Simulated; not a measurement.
**C: a changed input and its effect**

System: C (4 atoms in the cell).
Method of run 1: DFT, RPBE, plane waves (420 eV) with PAW, scalar-relativistic, no spin polarisation.

Text and figures count atoms from 1; the logs count them from 0 in places.

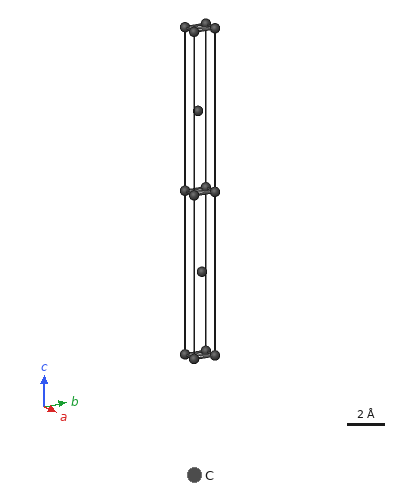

Figure 1. The structure (ball-and-stick view of the cell of the calculation, seen slightly off an axis).

### Input file, run 1
```yaml
crystal:
  lattice:
    - [1.6606573003, 0.0, 0.0]
    - [-0.8303286501, 1.4381714091, 0.0]
    - [0.0, 0.0, 17.9266750712]
  atoms:
    - { symbol: C, position: [0.0, 0.0, 1.0] }
    - { symbol: C, position: [0.0, 0.0, 0.5] }
    - { symbol: C, position: [0.3333333333, 0.6666666667, 0.25] }
    - { symbol: C, position: [0.6666666667, 0.3333333333, 0.75] }
hamiltonian:
  xc: rpbe
  pseudopotentials:
    kind: paw
    paw:
      C: "pseudopotentials/C.paw"
basis:
  ecutwfc: 420
  fft_grid_basis: typed
kpoints:
  mp_grid: { grid: [23, 23, 2], shift: [0, 0, 0] }
magnetization:
  spin_polarized: false
scf:
  occupations: { method: fermi_dirac, width: 0.1 }
  lower_state_search: "off"
output:
  stress: true
```

Hardware: 2 threads of an Arm (aarch64) CPU, shared host.

### Output, shortened to warnings, some set-up lines, iterations and results (run 1)
```
Basis set: ecut = 420 eV, 833 PW (Γ)
Symmetry: 24 space group operations
k-points: 112 of 1058
Initial density: superposition of atomic densities (neutral atoms: chi_scale 0, normalization atom), corrected by the library's trained network
[...]
SCF iter   1: F=—  HF=-993.056342 eV  |F-HF|=—  |Δ(HF+E_count)|=         —  Δρ=1.39e-2  dr2=5.24e-2  ethr=1.77e-3  ⟨swp⟩=4.8  Hψ=16806  notcnv=0  defer=3
SCF iter   2: F=—  HF=-993.090523 eV  |F-HF|=—  |Δ(HF+E_count)|=   3.42e-2  Δρ=1.93e-3  dr2=1.32e-3  ethr=3.27e-4  ⟨swp⟩=2.6  Hψ=3948  notcnv=0  defer=200
SCF iter   3: F=—  HF=-993.090517 eV  |F-HF|=—  |Δ(HF+E_count)|=   5.86e-6  Δρ=3.37e-4  dr2=5.29e-5  ethr=8.22e-6  ⟨swp⟩=2.5  Hψ=2679  notcnv=0  defer=200
SCF iter   4: F=—  HF=-993.090497 eV  |F-HF|=—  |Δ(HF+E_count)|=   2.01e-5  Δρ=5.60e-5  dr2=1.79e-6  ethr=3.30e-7  ⟨swp⟩=2.2  Hψ=2317  notcnv=0  defer=200
SCF iter   5: F=-993.090497 eV  HF=-993.090497 eV  |F-HF|=4.73e-9  |Δ(HF+E_count)|=   1.61e-7  Δρ=5.08e-6  dr2=6.52e-9  ethr=1.12e-8  ⟨swp⟩=2.3  Hψ=2517  notcnv=0  defer=200
SCF iter   6: F=-993.090497 eV  HF=-993.090497 eV  |F-HF|=2.73e-12  |Δ(HF+E_count)|=   2.16e-9  Δρ=5.48e-7  dr2=1.66e-10  ethr=4.07e-11  ⟨swp⟩=1.7  Hψ=5135  notcnv=0
SCF 1 converged in 6 iterations: F = -993.090497 eV  dr2 = 1.66e-10
SCF converged after 6 iterations
Free energy (F): -993.090497 eV
Harris-Foulkes:  -993.090497 eV  (|F-HF|=2.73e-12)
Internal energy: -993.065000 eV  (E = F + TS)
E sigma→0 (E₀):  -993.077748 eV
Entropy (-TS):   -0.025497 eV (-6.374 meV/atom)
Fermi energy:    6.182509 eV
--- Per-component energies (eV) ---
  E_band       = -58.635609
  E_kinetic    = 354.391985
  E_local      = -938.668302  (includes V_loc(G=0)·N_el)
  E_nonlocal   = 105.914130
  E_hartree    = 338.909348
  E_xc         = -191.469089
  E_vxc        = -236.958777  (∫ρ·V_xc dr)
  E_paw        = -398.451332  (= ΣΔE_a)
  E_vpaw       = -21.133774  (= ΣTr[D̂ρ^β])
  E_aug_tail   = 0.000022  (compensation charges beyond the density's cutoff)
  E_ewald      = -263.632504
  E_core_change = -0.059258  (= ΣΔE_core)
  E_smearing   = -0.025497  (= −TS)
  E_closure    = 0.000000  (closes the sum)
  Σ components = -993.090497   (vs F -993.090497, Δ=0.00e0)
--- Stress (GPa, compression-positive) ---
       24.973736      -0.000000      -0.000000
       -0.000000      24.973736      -0.000000
       -0.000000      -0.000000       0.269979
  P = ⅓ Tr σ = 16.7392 GPa (167.392 kbar)
```

For run 2 the input was changed thus:
```diff
-    - [1.6606573003, 0.0, 0.0]
-    - [-0.8303286501, 1.4381714091, 0.0]
-    - [0.0, 0.0, 17.9266750712]
+    - [1.777980718, 0.0, 0.0]
+    - [-0.888990359, 1.5397764692, 0.0]
+    - [0.0, 0.0, 19.1931728528]
```

Predict how the results change.

With the same functional and potentials, run 2 lies 59.6 meV per atom lower. The pressure goes from 16.74 to −2.72 GPa. The volume per atom goes from 10.70 to 13.14 Å³. The number of SCF iterations is the same. The plane waves at Γ go from 833 to 947.

### Output, shortened to warnings, some set-up lines, iterations and results (run 2)
```
Basis set: ecut = 420 eV, 947 PW (Γ)
Symmetry: 24 space group operations
k-points: 112 of 1058
Initial density: superposition of atomic densities (neutral atoms: chi_scale 0, normalization atom), corrected by the library's trained network
[...]
SCF iter   1: F=—  HF=-993.318614 eV  |F-HF|=—  |Δ(HF+E_count)|=         —  Δρ=6.42e-3  dr2=1.68e-2  ethr=1.77e-3  ⟨swp⟩=4.8  Hψ=16819  notcnv=0
SCF iter   2: F=—  HF=-993.328606 eV  |F-HF|=—  |Δ(HF+E_count)|=   9.99e-3  Δρ=7.63e-4  dr2=2.44e-4  ethr=1.05e-4  ⟨swp⟩=2.3  Hψ=3586  notcnv=0  defer=154
SCF iter   3: F=—  HF=-993.328912 eV  |F-HF|=—  |Δ(HF+E_count)|=   3.05e-4  Δρ=9.81e-5  dr2=3.01e-6  ethr=1.52e-6  ⟨swp⟩=2.3  Hψ=2522  notcnv=0  defer=154
SCF iter   4: F=—  HF=-993.328914 eV  |F-HF|=—  |Δ(HF+E_count)|=   2.85e-6  Δρ=1.79e-5  dr2=7.07e-8  ethr=1.88e-8  ⟨swp⟩=2.8  Hψ=2581  notcnv=0  defer=154
SCF iter   5: F=-993.328915 eV  HF=-993.328915 eV  |F-HF|=1.54e-9  |Δ(HF+E_count)|=   1.72e-7  Δρ=1.51e-6  dr2=6.23e-10  ethr=4.42e-10  ⟨swp⟩=2.0  Hψ=2502  notcnv=0  defer=154
SCF iter   6: F=-993.328915 eV  HF=-993.328915 eV  |F-HF|=6.25e-12  |Δ(HF+E_count)|=   1.77e-9  Δρ=1.52e-7  dr2=2.01e-11  ethr=3.89e-12  ⟨swp⟩=1.0  Hψ=4777  notcnv=0
SCF 1 converged in 6 iterations: F = -993.328915 eV  dr2 = 2.01e-11
SCF converged after 6 iterations
Free energy (F): -993.328915 eV
Harris-Foulkes:  -993.328915 eV  (|F-HF|=6.25e-12)
Internal energy: -993.281729 eV  (E = F + TS)
E sigma→0 (E₀):  -993.305322 eV
Entropy (-TS):   -0.047186 eV (-11.796 meV/atom)
Fermi energy:    3.756512 eV
--- Per-component energies (eV) ---
  E_band       = -74.345217
  E_kinetic    = 330.631945
  E_local      = -940.125623  (includes V_loc(G=0)·N_el)
  E_nonlocal   = 107.025971
  E_hartree    = 338.430630
  E_xc         = -186.610989
  E_vxc        = -230.375359  (∫ρ·V_xc dr)
  E_paw        = -396.338204  (= ΣΔE_a)
  E_vpaw       = -18.363521  (= ΣTr[D̂ρ^β])
  E_aug_tail   = 0.000013  (compensation charges beyond the density's cutoff)
  E_ewald      = -246.236215
  E_core_change = -0.059258  (= ΣΔE_core)
  E_smearing   = -0.047186  (= −TS)
  E_closure    = 0.000000  (closes the sum)
  Σ components = -993.328915   (vs F -993.328915, Δ=0.00e0)
--- Stress (GPa, compression-positive) ---
       -4.103928       0.000000       0.000000
        0.000000      -4.103928       0.000000
        0.000000       0.000000       0.061099
  P = ⅓ Tr σ = -2.7156 GPa (-27.156 kbar)
```

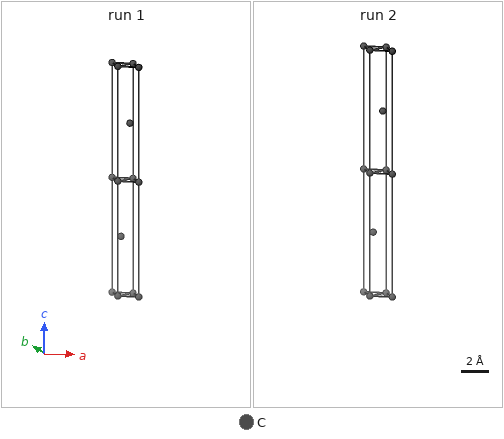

Figure 2. The two input geometries at one scale (ball-and-stick view of the cell of the calculation, seen slightly off an axis). The atoms keep their places relative to the cell (all moves are under 0.005 Å). Cell: a = b 1.661 → 1.778 Å (+7.1 %), c 17.927 → 19.193 Å (+7.1 %). Volume +22.7 %. Among the contacts that change: C–C 1.661 → 1.778 Å.

### The two runs side by side

| quantity | run 1 | run 2 |
| --- | --- | --- |
| outcome | converged | converged |
| free energy per atom (eV) | −248.2726 | −248.3322 |
| energy per atom, smearing taken to zero (eV) | −248.2694 | −248.3263 |
| pressure (GPa) | 16.74 | −2.72 |
| volume per atom (Å³) | 10.70 | 13.14 |
| SCF iterations | 6 | 6 |
| irreducible k-points | 112 | 112 |
| plane waves at Γ | 833 | 947 |
| wall time (shared host) | 1.7 s | 2.2 s |
